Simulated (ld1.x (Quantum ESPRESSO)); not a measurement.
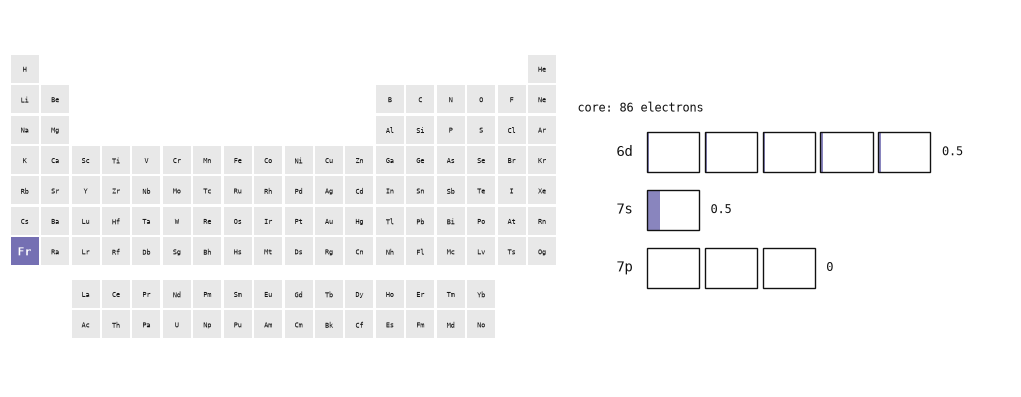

Left, the place of francium in the periodic table; right, the valence shells of the reference configuration: a box for each of the 2l + 1 orbitals, shaded by the share of the shell that is filled, with the electron count at the right.

# Fr: pseudopotential generation (part 1 of 2)

Francium (Fr, Z = 87), core [Rn], reference valence 6d0.5 7s0.5 7p0, valence charge 1. Computed at this level: TM semilocal potential, BP86, scalar-relativistic, made with ld1.x (Quantum ESPRESSO) 7.5.

### The input
```
 &input
   title='Fr', zed=87., rel=1, dft='BP', iswitch=3,
   config='[Rn] 6d0.5 7s0.5 7p0',
   nld=3, rlderiv=4.55, eminld=-2.0, emaxld=5.0, deld=0.02
 /
 &inputp
   pseudotype=1, tm=.true., lloc=1,
   nlcc=.true., new_core_ps=.true., rcore=2.80,
   file_pseudopw='Fr.pp', file_wfcaegen='ae.wfc', file_wfcncgen='nc.wfc'
 /
3
7S  1  0   0.50   0.00  4.00  4.00  0.0
6D  3  2   0.50   0.00  4.20  4.20  0.0
7P  2  1   0.00   0.00  4.20  4.20  0.0
 &test
   configts(1)='6d0.5 7s0.5 7p0'
 /
```

### Input of the test run
```
 &input
   title='Fr', zed=87., rel=1, dft='BP', iswitch=2,
   config='[Rn] 6d0.5 7s0.5 7p0'
 /
 &test
   file_pseudo='Fr.pp', nconf=5,
   configts(1)='6d0.5 7s0.5 7p0',
   configts(2)='6d0 7s1 7p0',
   configts(3)='6d0 7s0.5 7p0',
   configts(4)='6d0 7s0 7p1',
   configts(5)='6d1 7s0 7p0'
 /
```

Command:
```bash
ld1.x < Fr.in > Fr.out
```

### Log
```
     Program LD1 v.7.5
     --------------------------- All-electron run ----------------------------

     Fr
     scalar relativistic calculation

     atomic number is 87.00
     dft =BP   lsd =0 sic =0 latt =0  beta=0.20 tr2=1.0E-14
     Exchange-correlation= BP
                           (   1   1   1   1   0   0   0)
     mesh =1287 r(mesh) = 100.39294 a.u. xmin = -7.00 dx = 0.01250
     1 Ry =  13.60569312 eV, c = 137.03599908

     n l     nl                  e(Ry)          e(Ha)          e(eV)
     1 0     1S 1( 2.00)     -7455.0970     -3727.5485   -101431.7620
     2 0     2S 1( 2.00)     -1363.8038      -681.9019    -18555.4962
     2 1     2P 1( 6.00)     -1152.2929      -576.1464    -15677.7430
     3 0     3S 1( 2.00)      -336.4394      -168.2197     -4577.4917
     3 1     3P 1( 6.00)      -276.8564      -138.4282     -3766.8232
     4 0     4S 1( 2.00)       -81.4216       -40.7108     -1107.7968
     4 1     4P 1( 6.00)       -61.9293       -30.9646      -842.5908
     3 2     3D 1(10.00)      -220.8221      -110.4111     -3004.4379
     5 0     5S 1( 2.00)       -16.3354        -8.1677      -222.2543
     5 1     5P 1( 6.00)       -10.5817        -5.2908      -143.9712
     4 2     4D 1(10.00)       -40.8537       -20.4269      -555.8432
     6 0     6S 1( 2.00)        -2.1228        -1.0614       -28.8818
     5 2     5D 1(10.00)        -4.2647        -2.1323       -58.0239
     4 3     4F 1(14.00)       -17.9814        -8.9907      -244.6491
     6 1     6P 1( 6.00)        -0.9266        -0.4633       -12.6068
     6 2     6D 1( 0.50)        -0.0391        -0.0196        -0.5320
     7 0     7S 1( 0.50)        -0.1828        -0.0914        -2.4877
     7 1     7P 1( 0.00)        -0.0657        -0.0328        -0.8938

     final scf error:  8.3E-15 reached in  33 iterations

     Etot =  -48522.249071 Ry,  -24261.124536 Ha, -660178.830500 eV

     Ekin =   55913.552274 Ry,   27956.776137 Ha,  760742.633659 eV
     Encl = -121924.538951 Ry,  -60962.269476 Ha,-1658867.861136 eV
     Eh   =   18349.554627 Ry,    9174.777313 Ha,  249658.409194 eV
     Exc  =    -860.817021 Ry,    -430.408510 Ha,  -11712.012217 eV

     normalization and overlap integrals

     s(1S/1S) =  1.000000  <r> =   0.0148  <r2> =    0.0003  r(max) =   0.0090
     s(2S/2S) =  1.000000  <r> =   0.0622  <r2> =    0.0046  r(max) =   0.0522
     s(2P/2P) =  1.000000  <r> =   0.0572  <r2> =    0.0040  r(max) =   0.0443
     s(3S/3S) =  1.000000  <r> =   0.1604  <r2> =    0.0295  r(max) =   0.1491
     s(3P/3P) =  1.000000  <r> =   0.1635  <r2> =    0.0310  r(max) =   0.1491
     s(4S/4S) =  1.000000  <r> =   0.3501  <r2> =    0.1382  r(max) =   0.3317
     s(4P/4P) =  1.000000  <r> =   0.3751  <r2> =    0.1597  r(max) =   0.3531
     s(3D/3D) =  1.000000  <r> =   0.1484  <r2> =    0.0257  r(max) =   0.1220
     s(5S/5S) =  1.000000  <r> =   0.7495  <r2> =    0.6281  r(max) =   0.7023
     s(5P/5P) =  1.000000  <r> =   0.8474  <r2> =    0.8068  r(max) =   0.7859
     s(4D/4D) =  1.000000  <r> =   0.3914  <r2> =    0.1764  r(max) =   0.3576
     s(6S/6S) =  1.000000  <r> =   1.7610  <r2> =    3.4788  r(max) =   1.5826
     s(5D/5D) =  1.000000  <r> =   1.0342  <r2> =    1.2215  r(max) =   0.9018
     s(4F/4F) =  1.000000  <r> =   0.3971  <r2> =    0.1863  r(max) =   0.3156
     s(6P/6P) =  1.000000  <r> =   2.2589  <r2> =    5.7967  r(max) =   1.9330
     s(6D/6D) =  1.000000  <r> =   6.9319  <r2> =   60.8553  r(max) =   4.3562
     s(7S/7S) =  1.000000  <r> =   5.4703  <r2> =   34.2050  r(max) =   4.5226
     s(7P/7P) =  1.000000  <r> =   8.4812  <r2> =   82.0406  r(max) =   7.0929

     ------------------------ End of All-electron run ------------------------

     --------------------- Generating NC pseudopotential ---------------------

      Generating local pot.: lloc=1, matching radius rcloc =   4.2000

      Computing core charge for nlcc:

       r > 2.81 : true rho core
      Core charge pseudized with two Bessel functions
      Integrated core pseudo-charge :  11.75

      Wfc   7S  rcut= 3.991  Using Troullier-Martins method

      Wfc   6D  rcut= 4.196  Using Troullier-Martins method

     ------------------- End of pseudopotential generation -------------------

     --------------------------- All-electron run ----------------------------

     Fr
     scalar relativistic calculation

     atomic number is 87.00
     dft =BP   lsd =0 sic =0 latt =0  beta=0.20 tr2=1.0E-14
     Exchange-correlation= BP
                           (   1   1   1   1   0   0   0)
     mesh =1287 r(mesh) = 100.39294 a.u. xmin = -7.00 dx = 0.01250
     1 Ry =  13.60569312 eV, c = 137.03599908

     n l     nl                  e(Ry)          e(Ha)          e(eV)
     1 0     1S 1( 2.00)     -7455.0970     -3727.5485   -101431.7620
     2 0     2S 1( 2.00)     -1363.8038      -681.9019    -18555.4962
     2 1     2P 1( 6.00)     -1152.2929      -576.1464    -15677.7430
     3 0     3S 1( 2.00)      -336.4394      -168.2197     -4577.4917
     3 1     3P 1( 6.00)      -276.8564      -138.4282     -3766.8232
     4 0     4S 1( 2.00)       -81.4216       -40.7108     -1107.7968
     4 1     4P 1( 6.00)       -61.9293       -30.9646      -842.5908
     3 2     3D 1(10.00)      -220.8221      -110.4111     -3004.4379
     5 0     5S 1( 2.00)       -16.3354        -8.1677      -222.2543
     5 1     5P 1( 6.00)       -10.5817        -5.2908      -143.9712
     4 2     4D 1(10.00)       -40.8537       -20.4269      -555.8432
     6 0     6S 1( 2.00)        -2.1228        -1.0614       -28.8818
     5 2     5D 1(10.00)        -4.2647        -2.1323       -58.0239
     4 3     4F 1(14.00)       -17.9814        -8.9907      -244.6491
     6 1     6P 1( 6.00)        -0.9266        -0.4633       -12.6068
     6 2     6D 1( 0.50)        -0.0391        -0.0196        -0.5320
     7 0     7S 1( 0.50)        -0.1828        -0.0914        -2.4877
     7 1     7P 1( 0.00)        -0.0657        -0.0328        -0.8938

     final scf error:  8.3E-15 reached in  33 iterations

     Etot =  -48522.249071 Ry,  -24261.124536 Ha, -660178.830500 eV

     Ekin =   55913.552274 Ry,   27956.776137 Ha,  760742.633659 eV
     Encl = -121924.538951 Ry,  -60962.269476 Ha,-1658867.861136 eV
     Eh   =   18349.554627 Ry,    9174.777313 Ha,  249658.409194 eV
     Exc  =    -860.817021 Ry,    -430.408510 Ha,  -11712.012217 eV

     normalization and overlap integrals

     s(1S/1S) =  1.000000  <r> =   0.0148  <r2> =    0.0003  r(max) =   0.0090
     s(2S/2S) =  1.000000  <r> =   0.0622  <r2> =    0.0046  r(max) =   0.0522
     s(2P/2P) =  1.000000  <r> =   0.0572  <r2> =    0.0040  r(max) =   0.0443
     s(3S/3S) =  1.000000  <r> =   0.1604  <r2> =    0.0295  r(max) =   0.1491
     s(3P/3P) =  1.000000  <r> =   0.1635  <r2> =    0.0310  r(max) =   0.1491
     s(4S/4S) =  1.000000  <r> =   0.3501  <r2> =    0.1382  r(max) =   0.3317
     s(4P/4P) =  1.000000  <r> =   0.3751  <r2> =    0.1597  r(max) =   0.3531
     s(3D/3D) =  1.000000  <r> =   0.1484  <r2> =    0.0257  r(max) =   0.1220
     s(5S/5S) =  1.000000  <r> =   0.7495  <r2> =    0.6281  r(max) =   0.7023
     s(5P/5P) =  1.000000  <r> =   0.8474  <r2> =    0.8068  r(max) =   0.7859
     s(4D/4D) =  1.000000  <r> =   0.3914  <r2> =    0.1764  r(max) =   0.3576
     s(6S/6S) =  1.000000  <r> =   1.7610  <r2> =    3.4788  r(max) =   1.5826
     s(5D/5D) =  1.000000  <r> =   1.0342  <r2> =    1.2215  r(max) =   0.9018
     s(4F/4F) =  1.000000  <r> =   0.3971  <r2> =    0.1863  r(max) =   0.3156
     s(6P/6P) =  1.000000  <r> =   2.2589  <r2> =    5.7967  r(max) =   1.9330
     s(6D/6D) =  1.000000  <r> =   6.9319  <r2> =   60.8553  r(max) =   4.3562
     s(7S/7S) =  1.000000  <r> =   5.4703  <r2> =   34.2050  r(max) =   4.5226
     s(7P/7P) =  1.000000  <r> =   8.4812  <r2> =   82.0406  r(max) =   7.0929

     ------------------------ End of All-electron run ------------------------

     Computing logarithmic derivative in   4.55107
     Computing logarithmic derivative in   4.55107
     Computing the partial wave expansion
     R is outside the sphere for l=    0 j= 0.00
       no projector for channel:   1
     R is outside the sphere for l=    2 j= 0.00

     ---------------------- Testing the pseudopotential ----------------------

     Fr
     scalar relativistic calculation

     atomic number is 87.00   valence charge is  1.00
     dft =BP   lsd =0 sic =0 latt =0  beta=0.20 tr2=1.0E-14
     mesh =1287 r(mesh) = 100.39294 xmin = -7.00 dx = 0.01250

     n l     nl             e AE (Ry)        e PS (Ry)    De AE-PS (Ry)
     3 2     6D   1( 0.50)       -0.03910       -0.03925        0.00015
     1 0     7S   1( 0.50)       -0.18284       -0.18285        0.00000
     2 1     7P   1( 0.00)       -0.06569       -0.06587        0.00018

     eps = 5.0E-15  iter = 25

     Etot =  -48522.249071 Ry,  -24261.124536 Ha, -660178.830500 eV
     Etotps =   -10.698431 Ry,      -5.349215 Ha,    -145.559568 eV

     Ekin =       0.215226 Ry,       0.107613 Ha,       2.928294 eV
     Encl =      -0.100179 Ry,      -0.050089 Ha,      -1.363002 eV
     Ehrt =       0.147029 Ry,       0.073514 Ha,       2.000428 eV
     Ecxc =     -10.706725 Ry,      -5.353363 Ha,    -145.672419 eV
     (Ecc =     -10.466919 Ry,      -5.233460 Ha,    -142.409688 eV)
     Epseu=      -0.253781 Ry,      -0.126891 Ha,      -3.452869 eV

     ---------------------- End of pseudopotential test ----------------------
```

### Output of the test run (extracts)
```
     ---------------------- Testing the pseudopotential ----------------------

     Fr
     scalar relativistic calculation

     atomic number is 87.00   valence charge is  1.00
     dft =BP   lsd =0 sic =0 latt =0  beta=0.20 tr2=1.0E-14
     mesh =1287 r(mesh) = 100.39294 xmin = -7.00 dx = 0.01250

     n l     nl             e AE (Ry)        e PS (Ry)    De AE-PS (Ry)
     3 2     6D   1( 0.50)       -0.03910       -0.03925        0.00015
     1 0     7S   1( 0.50)       -0.18284       -0.18285        0.00000
     2 1     7P   1( 0.00)       -0.06569       -0.06587        0.00018

     eps = 7.1E-15  iter = 24

     Etot =  -48522.249071 Ry,  -24261.124536 Ha, -660178.830500 eV
     Etotps =   -10.698431 Ry,      -5.349215 Ha,    -145.559568 eV

     Ekin =       0.215226 Ry,       0.107613 Ha,       2.928294 eV
     Encl =      -0.100179 Ry,      -0.050089 Ha,      -1.363002 eV
     Ehrt =       0.147029 Ry,       0.073514 Ha,       2.000428 eV
     Ecxc =     -10.706725 Ry,      -5.353363 Ha,    -145.672419 eV
     (Ecc =     -10.466919 Ry,      -5.233460 Ha,    -142.409688 eV)
     Epseu=      -0.253781 Ry,      -0.126891 Ha,      -3.452870 eV

     ---------------------- End of pseudopotential test ----------------------

     ---------------------- Testing the pseudopotential ----------------------

     Fr
     scalar relativistic calculation

     atomic number is 87.00   valence charge is  1.00
     dft =BP   lsd =0 sic =0 latt =0  beta=0.20 tr2=1.0E-14
     mesh =1287 r(mesh) = 100.39294 xmin = -7.00 dx = 0.01250

     n l     nl             e AE (Ry)        e PS (Ry)    De AE-PS (Ry)
     3 2     6D   1( 0.00)       -0.02367       -0.02315       -0.00052
     1 0     7S   1( 1.00)       -0.17087       -0.16999       -0.00087
     2 1     7P   1( 0.00)       -0.04989       -0.04966       -0.00022

     eps = 5.4E-15  iter = 12

     Etot =  -48522.321692 Ry,  -24261.160846 Ha, -660179.818563 eV
     Etotps =   -10.770968 Ry,      -5.385484 Ha,    -146.546491 eV
     dEtot_ae =      -0.072621 Ry
     dEtot_ps =      -0.072538 Ry,   Delta E=      -0.000084 Ry

     Ekin =       0.093189 Ry,       0.046595 Ha,       1.267905 eV
     Encl =      -0.130081 Ry,      -0.065040 Ha,      -1.769836 eV
     Ehrt =       0.165260 Ry,       0.082630 Ha,       2.248480 eV
     Ecxc =     -10.718343 Ry,      -5.359171 Ha,    -145.830480 eV
     (Ecc =     -10.466919 Ry,      -5.233460 Ha,    -142.409688 eV)
     Epseu=      -0.180995 Ry,      -0.090497 Ha,      -2.462561 eV

     ---------------------- End of pseudopotential test ----------------------

     ---------------------- Testing the pseudopotential ----------------------

     Fr
     scalar relativistic calculation

     atomic number is 87.00   valence charge is  1.00
     dft =BP   lsd =0 sic =0 latt =0  beta=0.20 tr2=1.0E-14
     mesh =1287 r(mesh) = 100.39294 xmin = -7.00 dx = 0.01250

     n l     nl             e AE (Ry)        e PS (Ry)    De AE-PS (Ry)
     3 2     6D   1( 0.00)       -0.15418       -0.15550        0.00133
     1 0     7S   1( 0.50)       -0.30314       -0.30409        0.00095
     2 1     7P   1( 0.00)       -0.15065       -0.15212        0.00148

     eps = 3.4E-15  iter = 10

     Etot =  -48522.203401 Ry,  -24261.101701 Ha, -660178.209129 eV
     Etotps =   -10.652795 Ry,      -5.326397 Ha,    -144.938657 eV
     dEtot_ae =       0.045670 Ry
     dEtot_ps =       0.045636 Ry,   Delta E=       0.000034 Ry

     Ekin =       0.056510 Ry,       0.028255 Ha,       0.768860 eV
     Encl =      -0.040922 Ry,      -0.020461 Ha,      -0.556776 eV
     Ehrt =       0.044893 Ry,       0.022446 Ha,       0.610797 eV
     Ecxc =     -10.600259 Ry,      -5.300129 Ha,    -144.223870 eV
     (Ecc =     -10.466919 Ry,      -5.233460 Ha,    -142.409688 eV)
     Epseu=      -0.113016 Ry,      -0.056508 Ha,      -1.537667 eV

     ---------------------- End of pseudopotential test ----------------------

     ---------------------- Testing the pseudopotential ----------------------

     Fr
     scalar relativistic calculation

     atomic number is 87.00   valence charge is  1.00
     dft =BP   lsd =0 sic =0 latt =0  beta=0.20 tr2=1.0E-14
     mesh =1287 r(mesh) = 100.39294 xmin = -7.00 dx = 0.01250

     n l     nl             e AE (Ry)        e PS (Ry)    De AE-PS (Ry)
     3 2     6D   1( 0.00)       -0.08050       -0.08042       -0.00009
     1 0     7S   1( 0.00)       -0.22210       -0.22229        0.00019
     2 1     7P   1( 1.00)       -0.09822       -0.09737       -0.00085

     eps = 8.4E-16  iter = 15

     Etot =  -48522.200278 Ry,  -24261.100139 Ha, -660178.166631 eV
     Etotps =   -10.649258 Ry,      -5.324629 Ha,    -144.890533 eV
     dEtot_ae =       0.048793 Ry
     dEtot_ps =       0.049173 Ry,   Delta E=      -0.000380 Ry

     Ekin =       0.143895 Ry,       0.071947 Ha,       1.957789 eV
     Encl =      -0.273232 Ry,      -0.136616 Ha,      -3.717506 eV
     Ehrt =       0.114377 Ry,       0.057189 Ha,       1.556181 eV
     Ecxc =     -10.634298 Ry,      -5.317149 Ha,    -144.686997 eV
     (Ecc =     -10.466919 Ry,      -5.233460 Ha,    -142.409688 eV)

     ---------------------- End of pseudopotential test ----------------------
```

(Continued in part 2.) Outcome of the run: generated, with a spurious state above the valence levels.

Cost: the calculation behind this took 1.7 s (wall time) on one thread (processor not recorded).
